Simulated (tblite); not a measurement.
# GFN1-xTB run of CH7FSi2 (SMILES F[SiH2]C[SiH3])

What is the adiabatic ionisation energy of CH7FSi2 at GFN1-xTB? Input form: a Python script.

The results are computed with tblite 0.8.0.

6 further runs of the same task are left out: 6 set aside as unsound or not needed.

## (1) The system as given

The species is CH7FSi2 (11 atoms), meant as a singlet with charge 0. As SMILES, `F[SiH2]C[SiH3]`. Geometry: embedded from SMILES. This is one conformer, not always the lowest. The run starts from this shape.

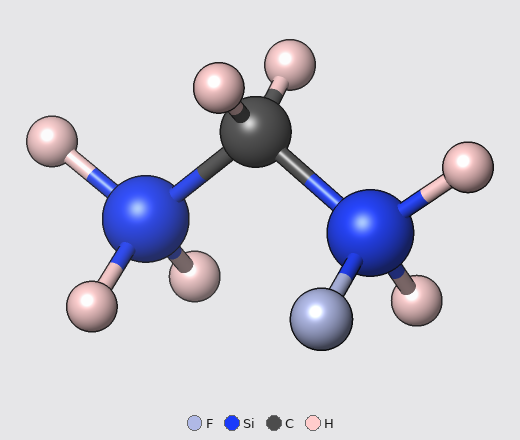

The structure, seen from a chosen angle (fluorine light blue, silicon blue, carbon dark grey, hydrogen pink).

## (2) A structure relaxation at GFN1-xTB

Input file script.py:

```python
import json
import numpy as np
from tblite.interface import Calculator
from rdkit import Chem
from rdkit.Chem import AllChem
from scipy.optimize import minimize

m = Chem.AddHs(Chem.MolFromSmiles('F[SiH2]C[SiH3]'))
AllChem.EmbedMolecule(m, randomSeed=4968)
AllChem.MMFFOptimizeMolecule(m, maxIters=200)
symbols = [a.GetSymbol() for a in m.GetAtoms()]
numbers = np.array([a.GetAtomicNum() for a in m.GetAtoms()])
positions = m.GetConformer().GetPositions() / 0.529177210903

xtb = Calculator("GFN1-xTB", numbers, positions, charge=0, uhf=0)
xtb.set("verbosity", 0)
last, frames, energies, grads = [None], [], [], []

def fun(x):
    xtb.update(x.reshape(-1, 3))
    last[0] = xtb.singlepoint(last[0])
    return float(last[0].get('energy')), last[0].get('gradient').ravel()

def show(x):
    e, g = fun(x)
    frames.append(x.reshape(-1, 3).tolist())
    energies.append(e)
    grads.append(g.reshape(-1, 3).tolist())
    print(f"{len(energies) - 1:4d} {e:16.9f} {np.abs(g).max():12.3e} {np.linalg.norm(g):12.3e}")

print("step      energy/Eh       max grad     grad norm")
show(positions.ravel())
opt = minimize(fun, positions.ravel(), jac=True, method="BFGS", callback=show, options={"gtol": 0.0001, "maxiter": 500})
print("converged:", opt.success, "-", opt.message)
fun(opt.x)
res = last[0]
final = opt.x.reshape(-1, 3)
print("final geometry (angstrom)")
for s, p in zip(symbols, final * 0.529177210903):
    print(f"{s:<2} {p[0]:12.6f} {p[1]:12.6f} {p[2]:12.6f}")
print(f"total energy: {res.get('energy') * 627.5095:.8f} kcal/mol")
eps = np.atleast_2d(res.get("orbital-energies")) * 27.211386
occ = np.atleast_2d(res.get("orbital-occupations"))
filled = occ.sum(axis=0) if eps.shape[0] == 1 else occ[0]
homo = np.nonzero(filled > 0.5)[0].max()
print("  MO   occupation   energy/eV")
for i in range(max(0, homo - 4), min(eps.shape[1], homo + 5)):
    print(f"{i + 1:4d} {filled[i]:10.4f} {eps[0, i]:12.4f}")
mu = res.get("dipole") * 2.541746
print(f"dipole: {np.linalg.norm(mu):.4f} D, components " + " ".join(f"{c:.4f}" for c in mu))
q = res.get("charges")
print("Charges:", " ".join(f"{s}{i + 1}={c:+.4f}" for i, (s, c) in enumerate(zip(symbols, q))))
out = {k: np.asarray(res.get(k)).tolist() for k in ("energy", "gradient", "charges", "dipole", "orbital-energies", "orbital-occupations")}
out.update(symbols=symbols, positions=(positions * 0.529177210903).tolist(), final=final.tolist(), frames=frames, step_energies=energies, grads=grads, success=bool(opt.success))
json.dump(out, open("results.json", "w"))
```

On the command line:

```sh
$ python script.py
```

Output (excerpt; [...] marks lines left out):

```text
step      energy/Eh       max grad     grad norm
   0    -14.825168282    3.163e-02    5.836e-02
   1    -14.827865766    1.943e-02    3.560e-02
   2    -14.829773485    5.840e-03    1.378e-02
   3    -14.829991755    5.623e-03    1.230e-02
   4    -14.830331017    6.139e-03    1.259e-02
   5    -14.830769977    6.813e-03    1.569e-02
   6    -14.831198442    9.853e-03    1.621e-02
   7    -14.831556845    7.764e-03    1.140e-02
   8    -14.831697081    2.716e-03    6.086e-03
   9    -14.831747332    2.387e-03    5.067e-03
  10    -14.831794121    2.571e-03    5.445e-03
  11    -14.831855442    3.724e-03    5.547e-03
  12    -14.831902490    2.966e-03    4.543e-03
  13    -14.831932445    1.362e-03    3.700e-03
  14    -14.831956675    1.816e-03    3.736e-03
  15    -14.831985021    1.984e-03    4.141e-03
  16    -14.832016062    1.516e-03    4.093e-03
  17    -14.832042355    1.475e-03    3.548e-03
  18    -14.832063330    1.639e-03    3.452e-03
  19    -14.832087584    2.001e-03    4.035e-03
  20    -14.832123070    2.405e-03    4.870e-03
  21    -14.832166926    1.834e-03    5.089e-03
  22    -14.832207866    1.896e-03    4.513e-03
  23    -14.832240791    1.671e-03    4.117e-03
  24    -14.832272404    1.942e-03    4.375e-03
  25    -14.832310049    1.856e-03    4.893e-03
  26    -14.832353892    2.299e-03    5.101e-03
[... 16 lines of this table left out ...]
  43    -14.832674050    1.449e-04    3.319e-04
  44    -14.832674199    1.051e-04    2.709e-04
  45    -14.832674339    1.803e-04    3.096e-04
  46    -14.832674563    2.435e-04    3.901e-04
  47    -14.832674902    2.416e-04    4.541e-04
  48    -14.832675265    1.855e-04    4.134e-04
  49    -14.832675491    1.423e-04    3.045e-04
  50    -14.832675636    1.060e-04    2.605e-04
  51    -14.832675761    1.213e-04    2.921e-04
  52    -14.832675951    1.159e-04    3.541e-04
  53    -14.832676203    1.709e-04    3.719e-04
  54    -14.832676415    1.444e-04    2.828e-04
  55    -14.832676519    7.650e-05    1.719e-04
converged: True - Optimization terminated successfully.
final geometry (angstrom)
F      1.600757    -1.540158    -1.039917
Si     1.607077    -0.093698    -0.389259
C      0.059553     0.096791     0.713017
Si    -1.644516     0.099066    -0.125716
H      2.824114    -0.035576     0.393193
H      1.632937     0.835948    -1.498374
H      0.082231    -0.709904     1.469280
H      0.157619     1.029618     1.296735
H     -1.896612    -1.158020    -0.809119
H     -2.684357     0.294078     0.873312
H     -1.738803     1.181854    -1.092485
total energy: -9307.64542582 kcal/mol
  MO   occupation   energy/eV
   9     2.0000     -12.9822
  10     2.0000     -12.7131
  11     2.0000     -12.6684
  12     2.0000     -12.3221
  13     2.0000     -11.8561
  14     0.0000      -5.4743
  15     0.0000      -5.2647
  16     0.0000      -4.7824
  17     0.0000      -4.3993
dipole: 1.8976 D, components 0.3621 1.1140 1.4929
Charges: F1=-0.2256 Si2=+0.3942 C3=-0.2257 Si4=+0.2471 H5=-0.0593 H6=-0.0558 H7=+0.0758 H8=+0.0667 H9=-0.0671 H10=-0.0765 H11=-0.0739
```

It took 0.93 s on 1 thread of Arm Neoverse V2, shared host; peak memory 0.14 GiB.

The path in brief:

| step | energy from the first frame kept (eV) | largest force (eV/Å) |
| --- | --- | --- |
| 0 | 0.0000 | 1.8530 |
| 3 | -0.1313 | 0.3258 |
| 6 | -0.1641 | 0.5165 |
| 9 | -0.1790 | 0.1322 |
| 12 | -0.1832 | 0.1560 |
| 15 | -0.1855 | 0.1274 |
| 18 | -0.1876 | 0.0906 |
| 21 | -0.1904 | 0.1178 |
| 24 | -0.1933 | 0.1149 |
| 27 | -0.1967 | 0.1292 |
| 30 | -0.2002 | 0.1524 |
| 33 | -0.2023 | 0.0903 |
| 36 | -0.2038 | 0.0813 |
| 39 | -0.2041 | 0.0182 |
| 42 | -0.2042 | 0.0178 |
| 45 | -0.2043 | 0.0094 |
| 48 | -0.2043 | 0.0118 |
| 51 | -0.2043 | 0.0074 |
| 54 | -0.2043 | 0.0085 |
| 55 | -0.2043 | 0.0043 |

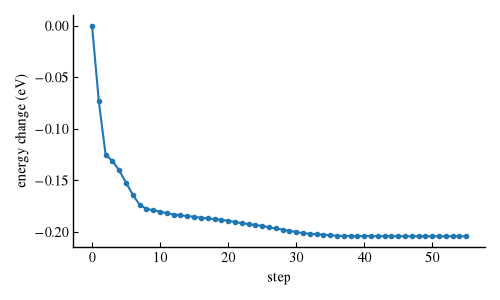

Energy along the run.

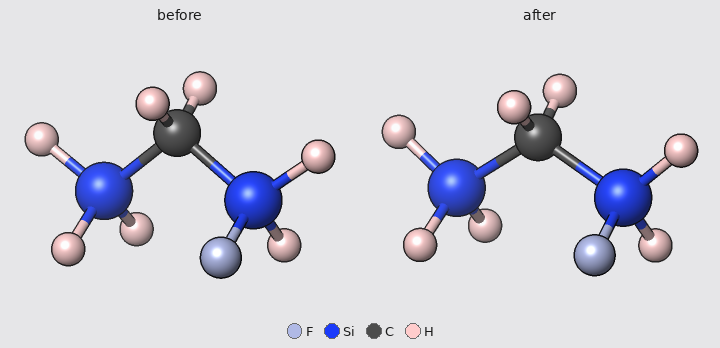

Before and after, at one scale.

After the run. Bond lengths: F1–Si2 1.586 Å, Si2–C3 1.909 Å, C3–Si4 1.899 Å, Si2–H5 1.448 Å, Si2–H6 1.447 Å, C3–H7 1.106 Å, C3–H8 1.105 Å, Si4–H9 1.453 Å, Si4–H10 1.455 Å, Si4–H11 1.455 Å. Some angles: F1–Si2–C3 108.9°, Si2–C3–Si4 118.2°, F1–Si2–H5 105.2°, F1–Si2–H6 105.8°, C3–Si2–H5 111.4°, C3–Si2–H6 113.1°, Si2–C3–H7 107.8°, Si2–C3–H8 108.5°, Si4–C3–H7 108.7°, Si4–C3–H8 108.2°.

## (3) The doublet cation at the same level

Input file run.py:

```python
import json
import numpy as np
from tblite.interface import Calculator
from rdkit import Chem
from rdkit.Chem import AllChem
from scipy.optimize import minimize

m = Chem.AddHs(Chem.MolFromSmiles('F[SiH2]C[SiH3]'))
AllChem.EmbedMolecule(m, randomSeed=4601)
AllChem.MMFFOptimizeMolecule(m, maxIters=200)
symbols = [a.GetSymbol() for a in m.GetAtoms()]
numbers = np.array([a.GetAtomicNum() for a in m.GetAtoms()])
positions = m.GetConformer().GetPositions() / 0.529177210903

xtb = Calculator("GFN1-xTB", numbers, positions, charge=1, uhf=1)
xtb.set("verbosity", 0)
last, frames, energies, grads = [None], [], [], []

def fun(x):
    xtb.update(x.reshape(-1, 3))
    last[0] = xtb.singlepoint(last[0])
    return float(last[0].get('energy')), last[0].get('gradient').ravel()

def show(x):
    e, g = fun(x)
    frames.append(x.reshape(-1, 3).tolist())
    energies.append(e)
    grads.append(g.reshape(-1, 3).tolist())
    print(f"{len(energies) - 1:4d} {e:16.9f} {np.abs(g).max():12.3e} {np.linalg.norm(g):12.3e}")

print("step      energy/Eh       max grad     grad norm")
show(positions.ravel())
opt = minimize(fun, positions.ravel(), jac=True, method="BFGS", callback=show, options={"gtol": 0.0001, "maxiter": 500})
print("converged:", opt.success, "-", opt.message)
fun(opt.x)
wfn = last[0]
final = opt.x.reshape(-1, 3)
print("final geometry (angstrom)")
for s, p in zip(symbols, final * 0.529177210903):
    print(f"{s:<2} {p[0]:12.6f} {p[1]:12.6f} {p[2]:12.6f}")
print(f"Energy: {wfn.get('energy') * 27.211386:.8f} eV")
eps = np.atleast_2d(wfn.get("orbital-energies")) * 27.211386
occ = np.atleast_2d(wfn.get("orbital-occupations"))
filled = occ.sum(axis=0) if eps.shape[0] == 1 else occ[0]
homo = np.nonzero(filled > 0.5)[0].max()
print(f"HOMO {eps[0, homo]:.4f} eV")
if homo + 1 < eps.shape[1]:
    print(f"LUMO {eps[0, homo + 1]:.4f} eV, gap {eps[0, homo + 1] - eps[0, homo]:.4f} eV")
mu = wfn.get("dipole") * 2.541746
print(f"|mu|: {np.linalg.norm(mu):.4f} D, components " + " ".join(f"{c:.4f}" for c in mu))
q = wfn.get("charges")
print("Charges:", " ".join(f"{s}{i + 1}={c:+.4f}" for i, (s, c) in enumerate(zip(symbols, q))))
out = {k: np.asarray(wfn.get(k)).tolist() for k in ("energy", "gradient", "charges", "dipole", "orbital-energies", "orbital-occupations")}
out.update(symbols=symbols, positions=(positions * 0.529177210903).tolist(), final=final.tolist(), frames=frames, step_energies=energies, grads=grads, success=bool(opt.success))
json.dump(out, open("results.json", "w"))
```

On the command line:

```sh
$ python run.py
```

Output:

```text
step      energy/Eh       max grad     grad norm
   0    -14.288830867    4.654e-02    8.448e-02
   1    -14.294602475    2.570e-02    5.461e-02
   2    -14.299742028    9.755e-03    2.469e-02
   3    -14.300485675    5.969e-03    1.886e-02
   4    -14.301094189    5.715e-03    1.511e-02
   5    -14.301481810    4.522e-03    1.439e-02
   6    -14.301869498    5.327e-03    1.294e-02
   7    -14.302115132    3.590e-03    1.005e-02
   8    -14.302267207    3.258e-03    8.135e-03
   9    -14.302375472    3.155e-03    8.259e-03
  10    -14.302510412    3.661e-03    8.667e-03
  11    -14.302628088    3.582e-03    7.394e-03
  12    -14.302701454    2.851e-03    5.566e-03
  13    -14.302749691    1.841e-03    5.111e-03
  14    -14.302799482    2.451e-03    5.582e-03
  15    -14.302855097    2.153e-03    5.834e-03
  16    -14.302908392    1.927e-03    5.091e-03
  17    -14.302946650    1.534e-03    3.988e-03
  18    -14.302971037    1.798e-03    3.533e-03
  19    -14.302992165    1.868e-03    3.497e-03
  20    -14.303014727    1.712e-03    3.582e-03
  21    -14.303038086    2.172e-03    3.603e-03
  22    -14.303059739    1.943e-03    3.255e-03
  23    -14.303074906    1.124e-03    2.365e-03
  24    -14.303081920    5.536e-04    1.528e-03
  25    -14.303085063    4.682e-04    1.226e-03
  26    -14.303087698    5.176e-04    1.262e-03
  27    -14.303090867    6.336e-04    1.469e-03
  28    -14.303095244    6.940e-04    1.749e-03
  29    -14.303101443    9.755e-04    2.056e-03
  30    -14.303109787    9.739e-04    2.289e-03
  31    -14.303118873    8.557e-04    2.234e-03
  32    -14.303126315    1.036e-03    1.885e-03
  33    -14.303131724    1.050e-03    1.668e-03
  34    -14.303136873    8.102e-04    1.815e-03
  35    -14.303143907    1.030e-03    2.199e-03
  36    -14.303153071    1.393e-03    2.405e-03
  37    -14.303161958    1.162e-03    2.160e-03
  38    -14.303169018    1.221e-03    1.925e-03
  39    -14.303176083    1.072e-03    2.088e-03
  40    -14.303184869    1.062e-03    2.458e-03
  41    -14.303195118    1.267e-03    2.552e-03
  42    -14.303204823    9.168e-04    2.262e-03
  43    -14.303213461    7.852e-04    2.201e-03
  44    -14.303223393    9.993e-04    2.671e-03
  45    -14.303237825    1.508e-03    3.225e-03
  46    -14.303252966    1.604e-03    2.823e-03
  47    -14.303260924    8.552e-04    1.434e-03
  48    -14.303262969    2.658e-04    6.623e-04
  49    -14.303263607    2.844e-04    6.457e-04
  50    -14.303264590    3.466e-04    8.250e-04
  51    -14.303266182    5.477e-04    1.024e-03
  52    -14.303268521    6.140e-04    1.038e-03
  53    -14.303270103    3.760e-04    6.381e-04
  54    -14.303270556    1.022e-04    2.632e-04
  55    -14.303270657    8.102e-05    1.945e-04
converged: True - Optimization terminated successfully.
final geometry (angstrom)
F      2.630090    -0.999912    -0.067026
Si     1.554589     0.044957     0.390136
C     -0.111006    -0.652230    -0.466430
Si    -1.530144     0.551983     0.018901
H      1.409048    -0.060909     1.826223
H      1.881427     1.318421    -0.215011
H      0.086632    -0.723095    -1.548220
H     -0.244249    -1.689284    -0.118409
H     -1.346769     1.886240    -0.526593
H     -1.803285     0.553209     1.446074
H     -2.526334    -0.229380    -0.739644
Energy: -389.21181892 eV
HOMO -16.8473 eV
LUMO -11.3733 eV, gap 5.4740 eV
|mu|: 1.1986 D, components -1.1594 0.2962 -0.0681
Charges: F1=-0.1596 Si2=+0.5546 C3=-0.0912 Si4=+0.4319 H5=+0.0185 H6=+0.0185 H7=+0.1183 H8=+0.1183 H9=-0.0241 H10=-0.0241 H11=+0.0388
```

Wall time 0.95 s (1 thread of Arm Neoverse V2, shared host); peak memory 0.14 GiB.

Steps, from the record of the run:

```
step  energy from the first frame kept (eV)  largest force (eV/Å)
   0                                 0.0000                2.7580
   3                                -0.3171                0.3509
   6                                -0.3548                0.2970
   9                                -0.3686                0.1796
  12                                -0.3774                0.1493
  15                                -0.3816                0.1359
  18                                -0.3848                0.1134
  21                                -0.3866                0.1291
  24                                -0.3878                0.0370
  27                                -0.3880                0.0421
  30                                -0.3885                0.0610
  33                                -0.3891                0.0553
  36                                -0.3897                0.0863
  39                                -0.3904                0.0608
  42                                -0.3911                0.0613
  45                                -0.3920                0.0997
  48                                -0.3927                0.0164
  51                                -0.3928                0.0338
  54                                -0.3929                0.0063
  55                                -0.3929                0.0048
```

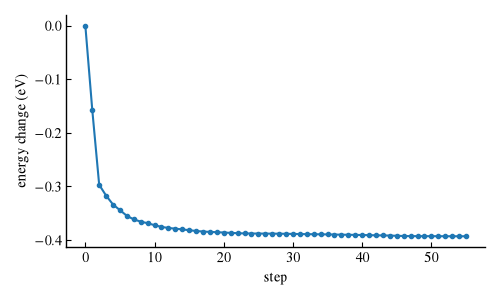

Energy along the run.

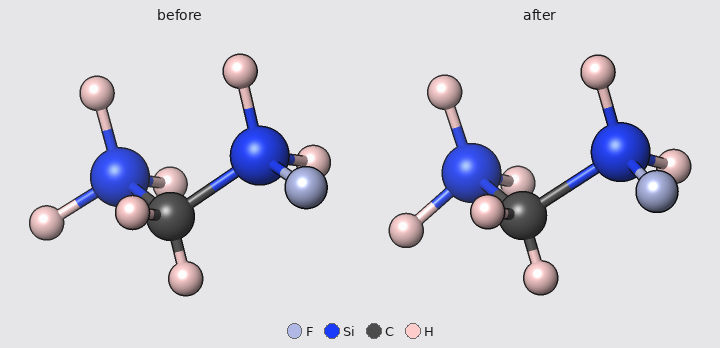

Before and after, at one scale.

After the run. Bond lengths: F1–Si2 1.568 Å, Si2–C3 1.998 Å, C3–Si4 1.923 Å, Si2–H5 1.447 Å, Si2–H6 1.447 Å, C3–H7 1.102 Å, C3–H8 1.102 Å, Si4–H9 1.453 Å, Si4–H10 1.453 Å, Si4–H11 1.476 Å. Some angles: F1–Si2–C3 102.4°, Si2–C3–Si4 106.8°, F1–Si2–H5 108.0°, F1–Si2–H6 108.0°, C3–Si2–H5 108.4°, C3–Si2–H6 108.4°, Si2–C3–H7 107.1°, Si2–C3–H8 107.1°, Si4–C3–H7 114.9°, Si4–C3–H8 114.9°.

## (4) Summary of results

At GFN1-xTB:

```
                                                               quantity         value
                                   first shape: total energy at the end  -14.83268 Eh
                                             first shape: dipole moment        1.90 D
                                               first shape: HOMO energy     -11.86 eV
                                               first shape: LUMO energy      -5.47 eV
                                             first shape: HOMO–LUMO gap       6.38 eV
                                doublet cation: total energy at the end  -14.30327 Eh
                  doublet cation: HOMO energy (as the program lists it)     -16.85 eV
                  doublet cation: LUMO energy (as the program lists it)     -11.37 eV
adiabatic ionisation energy (to the doublet cation, no zero-point term)     14.406 eV
```

What this shows: xTB total energies overstate such differences by several eV unless an empirical shift is taken off; none is applied here. The adiabatic ionisation energy (to the doublet cation, no zero-point term) is 14.41 eV (1390 kJ/mol). The optimisation (first shape) took 55 steps and changed the energy by -0.204 eV. Mulliken charges (first shape) run from -0.23 on C3 to +0.39 on Si2. The optimisation (doublet cation) took 55 steps and changed the energy by -0.393 eV.
